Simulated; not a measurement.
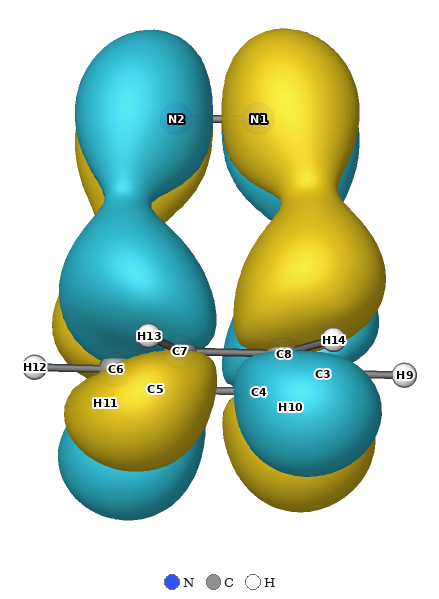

*N2···C6H6 (SMILES N#N.c1ccccc1). The LUMO at ±0.06 Å⁻³ᐟ² (yellow and cyan are the two phases), seen from one side.*

Geometry: PBE0-D4/def2-TZVP.

All numbers below come from RKS PBE0-D4/def2-TZVPPD.

```xyz
14

N    -0.8344   -0.0984   -2.8597
N     0.2466   -0.1837   -2.9659
C    -1.3015    0.3160    0.6100
C    -0.3796    1.3430    0.4675
C     0.9708    1.0506    0.3427
C     1.3995   -0.2690    0.3611
C     0.4779   -1.2959    0.5066
C    -0.8726   -1.0035    0.6306
H    -2.3571    0.5442    0.7039
H    -0.7149    2.3739    0.4515
H     1.6911    1.8527    0.2287
H     2.4544   -0.4975    0.2605
H     0.8131   -2.3268    0.5209
H    -1.5933   -1.8058    0.7416
```

What is the character of this orbital?

Its weight (Hirshfeld) is mainly on N1 (about 20 %), N2 (about 20 %), C8 (about 15 %), C5 (about 15 %), C7 (about 10 %) and C4 (about 10 %). Its energy is −0.44 eV.

Time and hardware: the PBE0-D4/def2-TZVPPD run behind this (14 atoms in its input) took 2.4 s of wall time on one NVIDIA H100 GPU, with 2 threads of AMD EPYC 7R13. The host and GPU were shared, and the program was a development build.
